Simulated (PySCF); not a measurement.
**Run report: C2H3AlO, geometry relaxation (part 1 of 2)**

C2H3AlO, computed with RKS PBE-D4/def2-SVP, density fitting (PySCF 2.14.0).

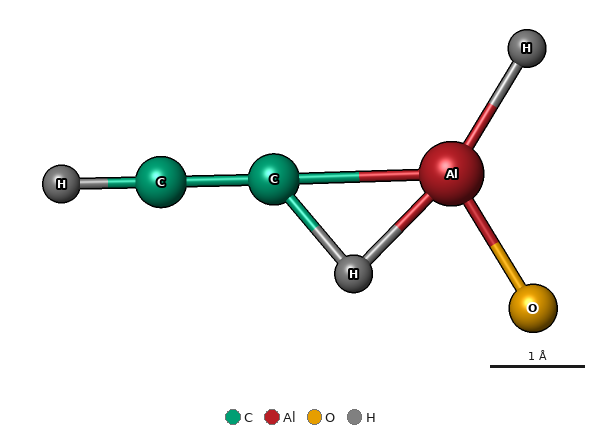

**Figure 1.** The starting structure (ball-and-stick view, seen on its broad side). Sticks mark near contacts.

**Key numbers**

| quantity | value |
| --- | --- |
| outcome | converged |
| total energy | −10752.4391 eV |
| largest force (length of the vector) at the end | 0.026 eV/Å |
| hardware | 2 threads of Arm Neoverse V1, 23 GiB of memory available, shared host |
| wall time | 2.3 min (CPU time 4.4 min) |
| peak memory | 0.75 GiB |

**Input**
```python
import json, numpy as np
from pyscf import gto, scf, dft, mp, cc
EV, BOHR = 27.211386245988, 0.529177210903
mol = gto.M(atom="""
C -1.491235 -1.416141 -0.683112
C -0.791788 -0.565736 -0.179869
Al 0.295762 0.778814 0.622395
O 1.910386 0.935161 0.146141
H -2.110248 -2.164577 -1.124833
H -0.239293 1.764097 1.719933
H 0.551268 -0.422994 -0.272463
""", basis="def2-svp", charge=0, spin=0, max_memory=4335, verbose=0)
def mean_field(mol, dm=None):
    mf = dft.RKS(mol, xc="pbe").density_fit()
    mf.conv_tol = 1e-9; mf.grids.level = 4
    mf.kernel(dm0=dm)
    if not mf.converged: mf = mf.newton().run(mf.mo_coeff, mf.mo_occ)
    assert mf.converged
    return mf
def d4(mol):
    from pyscf.dispersion.dftd4 import DFTD4Dispersion
    real = gto.M(atom=[(mol.atom_pure_symbol(i), mol.atom_coord(i)) for i in range(7)], unit='B', charge=mol.charge, spin=None, basis='def2-svp', verbose=0)
    r = DFTD4Dispersion(real, xc="pbe", atm=True).get_dispersion(grad=True); return r["energy"], r["gradient"]
def energy_and_gradient(mol, dm=None):
    mf = mean_field(mol, dm); e, g = d4(mol)
    return mf, (mf.e_tot + e) * EV, (mf.nuc_grad_method().kernel()[:7] + g) * EV / BOHR
out = {}
# rational-function steps on a BFGS-updated Hessian; the first Hessian (eV/A^2) comes from GFN2-xTB
H = np.load("h0.npy"); x = mol.atom_coords(unit="A").ravel(); dm = old = None; trust = 0.2; steps = []
for it in range(90):
    mol.set_geom_(x.reshape(-1, 3), unit="A"); mf, e, g = energy_and_gradient(mol, dm); g = g.ravel(); dm = mf.make_rdm1()
    print(f"relax step {it + 1}: E = {e:.6f} eV, largest force component {abs(g).max():.4f} eV/A", flush=True); steps.append([e, x.reshape(-1, 3).tolist(), (-g).reshape(-1, 3).tolist()])
    if abs(g).max() < 0.03: out['converged'] = True; break
    if old is not None:
        s, z = x - old[0], g - old[1]
        if s @ z > 1e-8: H = H + np.outer(z, z) / (s @ z) - np.outer(H @ s, H @ s) / (s @ H @ s)
        trust = max(0.03, trust / 2) if e > old[2] + 1e-4 else min(0.35, trust * 1.3)
    w, V = np.linalg.eigh(H); w = np.maximum(abs(w), 0.08); f = V.T @ g; M = np.diag(np.append(w, 0.0)); M[-1, :-1] = M[:-1, -1] = f
    dx = V @ (-f / (w - np.linalg.eigvalsh(M)[0])); big = np.linalg.norm(dx.reshape(-1, 3), axis=1).max(); dx *= min(1, trust / big)
    old = (x, g, e); x = x + dx
out.update(energy=e, forces=steps[-1][2], positions=steps[-1][1], steps=steps)
out['s2'] = mf.spin_square()[0]; out['nelec'] = mol.nelec
print(f"Total energy {out['energy']:.6f} eV, <S^2> {out['s2']:.4f}")
json.dump(out, open("out.json", "w"), default=float)
```

Launched with:
```bash
OMP_NUM_THREADS=2 python run.py
```

**The program's output**
```
relax step 1: E = -10748.236528 eV, largest force component 4.5354 eV/A
relax step 2: E = -10749.213019 eV, largest force component 1.9110 eV/A
relax step 3: E = -10750.113566 eV, largest force component 2.3181 eV/A
relax step 4: E = -10750.041787 eV, largest force component 10.0098 eV/A
relax step 5: E = -10751.144276 eV, largest force component 2.0365 eV/A
relax step 6: E = -10751.541557 eV, largest force component 1.8863 eV/A
relax step 7: E = -10751.898930 eV, largest force component 2.2384 eV/A
relax step 8: E = -10752.048897 eV, largest force component 2.6799 eV/A
relax step 9: E = -10752.262412 eV, largest force component 0.8976 eV/A
relax step 10: E = -10752.270377 eV, largest force component 1.1800 eV/A
relax step 11: E = -10752.297260 eV, largest force component 1.2543 eV/A
relax step 12: E = -10752.338233 eV, largest force component 0.7493 eV/A
relax step 13: E = -10752.379802 eV, largest force component 0.5924 eV/A
relax step 14: E = -10752.395011 eV, largest force component 0.7208 eV/A
relax step 15: E = -10752.403743 eV, largest force component 0.4395 eV/A
relax step 16: E = -10752.409036 eV, largest force component 0.3156 eV/A
relax step 17: E = -10752.419891 eV, largest force component 0.6275 eV/A
relax step 18: E = -10752.428452 eV, largest force component 0.1629 eV/A
relax step 19: E = -10752.432782 eV, largest force component 0.2461 eV/A
relax step 20: E = -10752.436266 eV, largest force component 0.3365 eV/A
relax step 21: E = -10752.434891 eV, largest force component 0.4371 eV/A
relax step 22: E = -10752.438009 eV, largest force component 0.1044 eV/A
relax step 23: E = -10752.438067 eV, largest force component 0.2457 eV/A
relax step 24: E = -10752.438670 eV, largest force component 0.0592 eV/A
relax step 25: E = -10752.438860 eV, largest force component 0.0475 eV/A
relax step 26: E = -10752.439015 eV, largest force component 0.0307 eV/A
relax step 27: E = -10752.439106 eV, largest force component 0.0185 eV/A
```

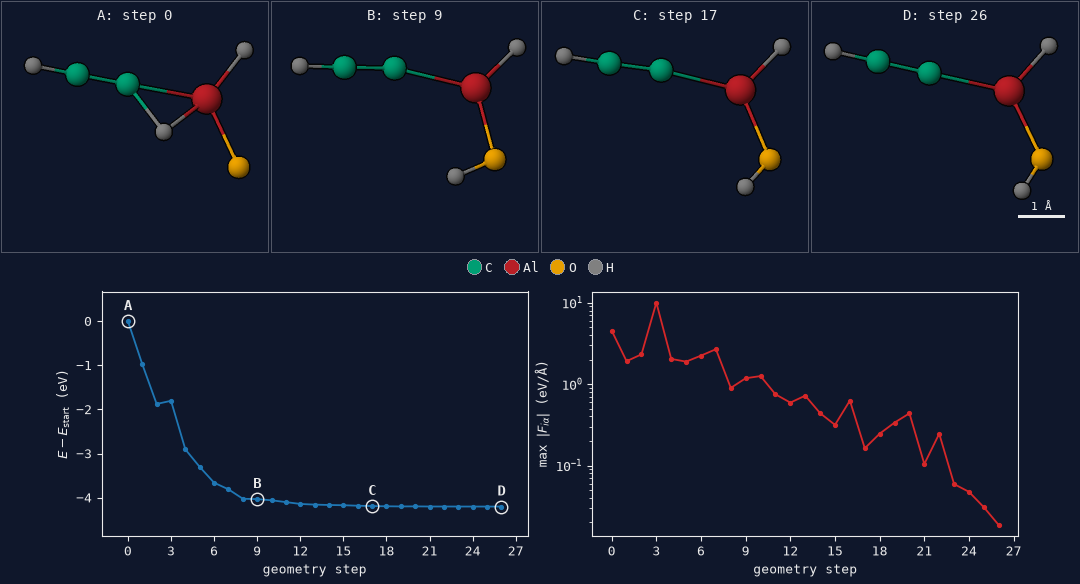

**Figure 2.** Frames of the relaxation (ball-and-stick view, seen at a tilt) above the curves, on which the letters mark them (the first geometry is step 0 here and step 1 in the log).

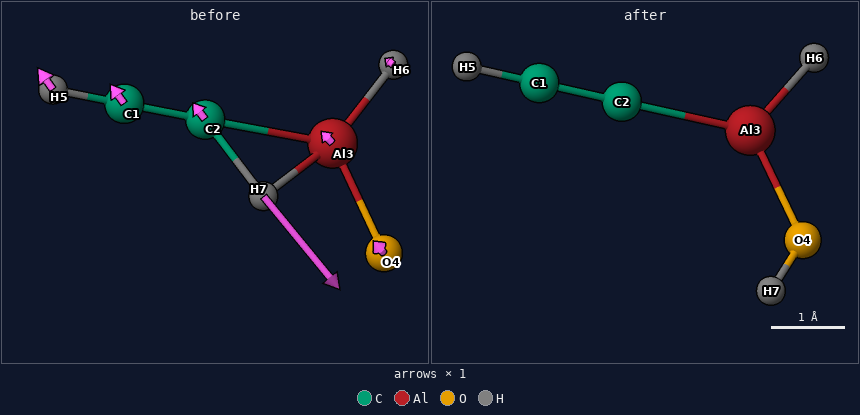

**Figure 3.** Before (left) and after (right) the relaxation, at one scale (ball-and-stick view, seen at a tilt). The pink arrows give the displacements, at true length. The energy falls by 4.203 eV in 26 geometry steps. The largest force component goes from 4.5 to 0.019 eV/Å. H7 moves most after the best rigid fit: 1.69 Å. Largest moves by element: H 1.69 Å, C 0.35 Å, O 0.28 Å, Al 0.25 Å. Distances before and after: C2–H7 1.354 → 3.332 Å, O4–H7 1.966 → 0.970 Å, Al3–H7 1.520 → 2.394 Å, Al3–O4 1.691 → 1.716 Å. New bonds form: O4–H7 (1.97 → 0.97 Å). Bonds break: Al3–H7 (1.52 → 2.39 Å). (Atoms are counted from 1 in the order of the input.)

```
Total energy -10752.439106 eV, <S^2> 0.0000
```

**Trajectory as extended XYZ (Å, eV, eV/Å), 27 frames, from step=1 to step=27**
```
7
Properties=species:S:1:pos:R:3:forces:R:3 step=1 energy=-10748.23653
C    -1.4912   -1.4161   -0.6831   -1.2833  -1.7179  -1.0277
C    -0.7918   -0.5657   -0.1799    2.3106   1.3339   0.6856
Al    0.2958    0.7788    0.6224    0.8186   4.5354   2.8868
O     1.9104    0.9352    0.1461   -1.3072  -1.7227  -0.7219
H    -2.1102   -2.1646   -1.1248   -0.4630  -0.4523  -0.2652
H    -0.2393    1.7641    1.7199   -0.6798  -0.0675   0.2493
H     0.5513   -0.4230   -0.2725    0.6019  -1.9099  -1.8061
7
Properties=species:S:1:pos:R:3:forces:R:3 step=2 energy=-10749.21302
C    -1.4646   -1.3962   -0.6712    0.5076   0.0271  -0.0404
C    -0.6048   -0.6141   -0.2317   -1.4835  -0.6079  -0.0340
Al    0.2920    0.8745    0.6983    0.8632   1.9110   1.0899
O     1.8456    0.8081    0.0818   -0.8627  -1.0466  -0.4169
H    -2.1434   -2.1252   -1.0908   -0.2496  -0.0425  -0.0139
H    -0.3410    1.8048    1.7782   -0.6109   0.0444   0.2710
H     0.5405   -0.4435   -0.3361    1.8355  -0.2841  -0.8563
7
Properties=species:S:1:pos:R:3:forces:R:3 step=3 energy=-10750.11357
C    -1.4052   -1.4002   -0.6850   -0.5600  -0.4778  -0.1665
C    -0.6151   -0.6091   -0.1520   -0.1749   0.4079   0.3412
Al    0.2576    0.9665    0.7642    0.7716  -0.6400  -0.6398
O     1.7490    0.6166   -0.0652   -2.3181  -1.3177   0.0184
H    -2.1512   -2.0966   -1.0936    0.4761   0.2812   0.0892
H    -0.4859    1.8202    1.8568   -0.0082   0.1677   0.0661
H     0.7751   -0.3878   -0.3974    1.8144   1.5772   0.2914
7
Properties=species:S:1:pos:R:3:forces:R:3 step=4 energy=-10750.04179
C    -1.3729   -1.4025   -0.6858   -0.3659   0.0205   0.2030
C    -0.6378   -0.5871   -0.1004   -2.1902   0.5030   0.8835
Al    0.1942    1.0415    0.8469    0.8479  -3.5224  -2.7604
O     1.5889    0.3466   -0.1905    6.4636  10.0098   5.0591
H    -2.1385   -2.0845   -1.1012    0.7953   0.3378   0.1035
H    -0.5890    1.8642    1.9190    0.3190   0.4637   0.1673
H     1.0796   -0.2694   -0.4599   -5.8707  -7.8117  -3.6552
7
Properties=species:S:1:pos:R:3:forces:R:3 step=5 energy=-10751.14428
C    -1.3948   -1.4055   -0.6792    0.0871   0.3398   0.3632
C    -0.6639   -0.5821   -0.0984   -1.5845   0.1374   0.4216
Al    0.2217    0.9850    0.8134   -0.2285  -1.7714  -1.0749
O     1.6389    0.4812   -0.1014   -1.0922  -0.8700  -0.3013
H    -2.1171   -2.0972   -1.1127    0.3459   0.0274  -0.0596
H    -0.5649    1.8512    1.8983    0.4365   0.1480  -0.1285
H     1.0045   -0.3238   -0.4921    2.0365   1.9890   0.7806
7
Properties=species:S:1:pos:R:3:forces:R:3 step=6 energy=-10751.54156
C    -1.4330   -1.4145   -0.6445    0.8479   1.7466   1.3244
C    -0.8425   -0.5051    0.0037   -1.5085  -1.2729  -0.7853
Al    0.2306    0.9604    0.7969   -0.2787  -1.3303  -0.8498
O     1.6276    0.4634   -0.1562   -1.4861  -1.0337  -0.1685
H    -2.0539   -2.1562   -1.1368    0.1792  -0.0537  -0.0634
H    -0.4196    1.8874    1.8955    0.3606   0.2645   0.0251
H     1.0147   -0.3265   -0.5295    1.8863   1.6790   0.5179
7
Properties=species:S:1:pos:R:3:forces:R:3 step=7 energy=-10751.89893
C    -1.5554   -1.4024   -0.5670    0.0493   0.1097  -0.1076
C    -0.9431   -0.4920    0.0111   -0.6109  -0.3263   0.0159
Al    0.2040    0.8780    0.7645   -2.0265  -0.2590   0.5510
O     1.6050    0.5369   -0.0838    0.9295  -2.1247  -1.9768
H    -2.0902   -2.1776   -1.1247    0.1807   0.2471   0.2755
H    -0.3789    1.8760    1.8568    0.4062   0.1132  -0.0641
H     1.2823   -0.3098   -0.6278    1.0727   2.2384   1.3059
7
Properties=species:S:1:pos:R:3:forces:R:3 step=8 energy=-10752.04890
C    -1.7458   -1.3294   -0.4495   -1.5197  -2.6799  -1.9172
C    -1.1398   -0.4465    0.1083    1.3699   1.9851   1.3120
Al    0.2072    0.7969    0.6833    0.1978   0.5409   0.2855
O     1.6822    0.3949   -0.2102   -0.1275   2.3586   1.9063
H    -2.1881   -2.1497   -1.0472    0.1171   0.6410   0.5990
H    -0.0616    2.0087    1.7916    0.3526  -0.6439  -0.6580
H     1.3702   -0.3675   -0.6474   -0.3900  -2.2030  -1.5268
7
Properties=species:S:1:pos:R:3:forces:R:3 step=9 energy=-10752.26241
C    -1.7191   -1.3649   -0.5048    0.1313   0.2822   0.3431
C    -1.1105   -0.4915    0.1119   -0.1209   0.0383   0.0027
Al    0.1603    0.7925    0.6916    0.4565   0.3412   0.1272
O     1.6505    0.4858   -0.1693   -0.5926  -0.7420  -0.1771
H    -2.2711   -2.1317   -0.9907   -0.4462  -0.5890  -0.4173
H    -0.0403    1.9637    1.7757    0.1086  -0.2280  -0.2617
H     1.4554   -0.3497   -0.6848    0.4645   0.8976   0.3832
```
